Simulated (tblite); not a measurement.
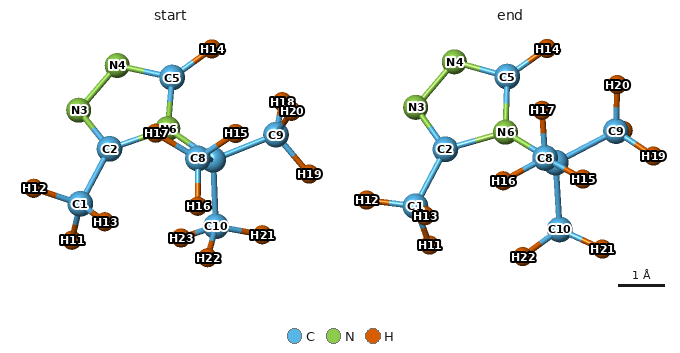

The structure of C7H13N3 before (left) and after (right) a relaxation, at one scale.

Style: ball-and-stick. Shown at a tilt.

Method: GFN2-xTB geometry optimisation, gas phase in tblite 0.8.0. 

**Summarise the run.**

After 226 geometry steps the energy has fallen by 1.171 eV. An H atom moves most after the best rigid fit: 1.14 Å. Largest moves by element: H 1.14 Å, N 0.32 Å, C 0.25 Å. Near-neighbour distances that change, for instance: C–N 1.349 → 1.295 Å, C–H 1.133 → 1.087 Å, C–C 1.491 → 1.532 Å, C–N 1.344 → 1.367 Å. Among the angles between lasting bonds that change: C–N–C 122.6° → 130.3°, H–C–H 114.2° → 108.3°, H–C–H 103.1° → 107.9°. Among other motions, torsion angles change about C–C by about 65°, C–C by about 50°, C–C by about 40°.
